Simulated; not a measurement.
# Geometry relaxation, with input and output: CHF3

- system: CHF3
- method: r2SCAN/def2-SVP, RKS

The geometry comes from this level: PBE0-D4/def2-TZVP. Figures and captions count atoms from 1; the log counts them from 0 in places.

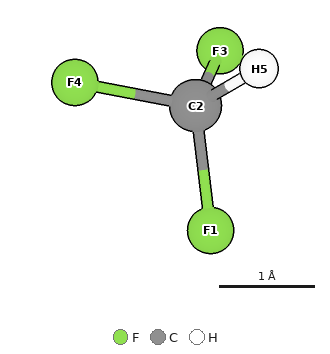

Figure 1. The input geometry (ball-and-stick view, seen at a tilt; atoms are numbered from 1 in the order of the input).

**Input**
```yaml
crystal:
  periodic: [false, false, false]
  atoms:
    - {symbol: F, position_ang: [-0.668650, -0.329700, 1.079190]}
    - {symbol: C, position_ang: [0.019500, 0.056360, 0.006820]}
    - {symbol: F, position_ang: [1.047350, -0.773770, -0.157470]}
    - {symbol: F, position_ang: [-0.772570, -0.035090, -1.059420]}
    - {symbol: H, position_ang: [0.374370, 1.082210, 0.130870]}
basis:
  gaussian: {orbitals: def2-SVP}
relax: {}
magnetization: {spin_polarized: false}
hamiltonian: {xc: {name: r2SCAN}}
```

Launch command:
```bash
dft run molecule.yaml --threads 1 --pin off --max-ram 3480MiB --events-out events.jsonl --progress --plain --runs-dir runs
```

**Log**
```
The last accepted step is kept in runs//last_step.txt (removed where the run ends without a failure and the disk answers)
Functional definition: r2SCAN
  name "r2SCAN"
  parameter k0 = 0.174
  parameter k1 = 0.065
  parameter a1 = 4.9479
  exchange = r2scan_x(k0 = k0, k1 = k1, a1 = a1)
  correlation = r2scan_c
660 factors; their error is unknown
mean field evaluation 1: about -9191.5312 eV, gradient 3.2e1 eV
mean field evaluation 2: about -9190.2552 eV, gradient 4.3e1 eV
mean field evaluation 4: about -9192.8825 eV, gradient 7.6e-1 eV
mean field evaluation 8: about -9192.8425 eV, gradient 1.1e-2 eV
mean field -9192.84254890 eV, -337.8307325397 hartree, gradient 2.3e-5 eV, S^2 0.000000; 0 other end points of the search recorded, 0 dependent functions left out
the calculation of the forces begins
reference -9192.84255275 eV, -337.8307326812 hartree; 17, 17 occupied and 44, 44 virtual orbitals, 660 factors
relax step   1: F+E_penalty+E_count = -9192.84254890 eV  Δ(F+E_penalty+E_count) = +0.000e0 eV  max|allowed force component| = 3.744e-1 eV/Å  Δτ_max = 0.0000 Å  (25 SCF iters, accepted)
these checks for a lower state are left out or cut short: starts, cluster_reference, orbital_swaps, neighbouring_geometries, increment
660 factors; their error is unknown
mean field evaluation 16: about -9192.8867 eV, gradient 3.3e-4 eV
mean field -9192.84565243 eV, -337.8308465923 hartree, gradient 7.0e-6 eV, S^2 0.000000; 0 other end points of the search recorded, 0 dependent functions left out
the calculation of the forces begins
reference -9192.84565629 eV, -337.8308467340 hartree; 17, 17 occupied and 44, 44 virtual orbitals, 660 factors
relax step   2: F+E_penalty+E_count = -9192.84565243 eV  Δ(F+E_penalty+E_count) = -3.104e-3 eV  max|allowed force component| = 1.001e-1 eV/Å  Δτ_max = 0.0070 Å  (29 SCF iters, accepted)
these checks for a lower state are left out or cut short: starts, cluster_reference, orbital_swaps, neighbouring_geometries, increment
660 factors; their error is unknown
mean field -9192.84597212 eV, -337.8308583405 hartree, gradient 7.2e-6 eV, S^2 0.000000; 0 other end points of the search recorded, 0 dependent functions left out
the calculation of the forces begins
reference -9192.84597597 eV, -337.8308584822 hartree; 17, 17 occupied and 44, 44 virtual orbitals, 660 factors
relax step   3: F+E_penalty+E_count = -9192.84597212 eV  Δ(F+E_penalty+E_count) = -3.197e-4 eV  max|allowed force component| = 2.025e-3 eV/Å  Δτ_max = 0.0028 Å  (29 SCF iters, accepted)
660 factors; their error is unknown
mean field evaluation 32: about -9192.8460 eV, gradient 7.1e-6 eV
```

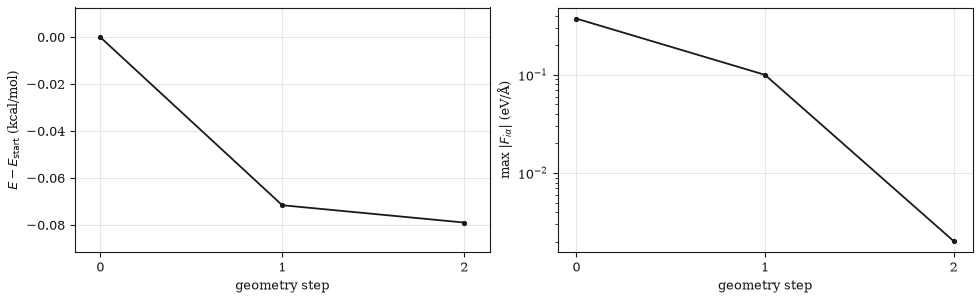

Figure 2. Progress of the relaxation, step by step (the first geometry is step 0 here and step 1 in the log). Over 2 geometry steps the energy falls by 0.08 kcal/mol. Largest force component: 0.37 eV/Å at the start, 0.002 eV/Å at the end. H5 moves most after the best rigid fit: 0.010 Å. Largest moves by element: H 0.010 Å, F 0.004 Å, C 0.001 Å. Among the contacts that change: C2–H5 1.093 → 1.104 Å. (Atoms are counted from 1 in the order of the input.)

```
mean field -9192.84597212 eV, -337.8308583405 hartree, gradient 7.1e-6 eV, S^2 0.000000; 1 other end points of the search recorded, 0 dependent functions left out
the calculation of the forces begins
reference -9192.84597597 eV, -337.8308584822 hartree; 17, 17 occupied and 44, 44 virtual orbitals, 660 factors
Total energy: -9192.84597597 eV, -337.8308584822 hartree
Atom 0 at    -0.671074    -0.332145     1.082066 Å, force    -0.001186    -0.000695     0.001808 eV/Å
Atom 1 at     0.019024     0.054990     0.006652 Å, force     0.000670     0.002025     0.000202 eV/Å
Atom 2 at     1.049797    -0.777475    -0.158104 Å, force     0.001726    -0.001448    -0.000290 eV/Å
Atom 3 at    -0.775287    -0.036712    -1.062608 Å, force    -0.001331    -0.000210    -0.001772 eV/Å
Atom 4 at     0.377539     1.091353     0.131984 Å, force     0.000121     0.000327     0.000051 eV/Å
Dipole moment:     0.101262     0.292696     0.035409 e Å
```

**Trajectory as extended XYZ (Å, eV, eV/Å), 3 frames, from step=1 to step=3**
```
5
Properties=species:S:1:pos:R:3:forces:R:3 step=1 energy=-9192.84255
F    -0.6686   -0.3297    1.0792   -0.1089  -0.0552   0.1744
C     0.0195    0.0564    0.0068   -0.0639  -0.1846  -0.0224
F     1.0474   -0.7738   -0.1575    0.1689  -0.1270  -0.0258
F    -0.7726   -0.0351   -1.0594   -0.1257  -0.0076  -0.1717
H     0.3744    1.0822    0.1309    0.1296   0.3744   0.0454
5
Properties=species:S:1:pos:R:3:forces:R:3 step=2 energy=-9192.84565
F    -0.6703   -0.3314    1.0811   -0.0390  -0.0207   0.0618
C     0.0191    0.0552    0.0067   -0.0102  -0.0294  -0.0036
F     1.0489   -0.7763   -0.1579    0.0596  -0.0462  -0.0093
F    -0.7744   -0.0363   -1.0615   -0.0450  -0.0038  -0.0610
H     0.3766    1.0888    0.1317    0.0347   0.1001   0.0121
5
Properties=species:S:1:pos:R:3:forces:R:3 step=3 energy=-9192.84597
F    -0.6711   -0.3321    1.0821   -0.0012  -0.0007   0.0018
C     0.0190    0.0550    0.0067    0.0007   0.0020   0.0002
F     1.0498   -0.7775   -0.1581    0.0017  -0.0014  -0.0003
F    -0.7753   -0.0367   -1.0626   -0.0013  -0.0002  -0.0018
H     0.3775    1.0914    0.1320    0.0001   0.0003   0.0001
```

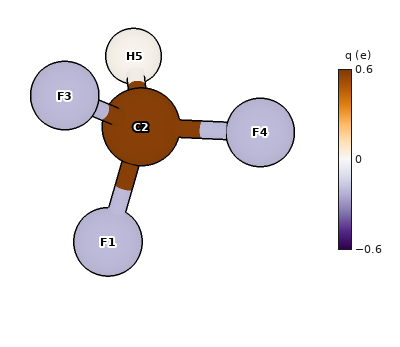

Figure 3. Mulliken charges, as the colour of each atom (ball-and-stick view, seen at a tilt; atoms are numbered from 1 in the order of the input). By element: F −0.20, C +0.57 and H +0.02 e.

**Key numbers**

| quantity | value |
| --- | --- |
| outcome | converged |
| total energy | −337.830858 hartree |
| basis functions | 61 |
| largest force | 0.002 eV/Å |
| SCF solution under orbital rotations | stable |
| dipole moment | 1.50 D |
| hardware | 1 thread of Arm Neoverse V1, 24 GiB of memory available, shared host |
| wall time | 9 s |
| peak memory | 0.11 GiB |
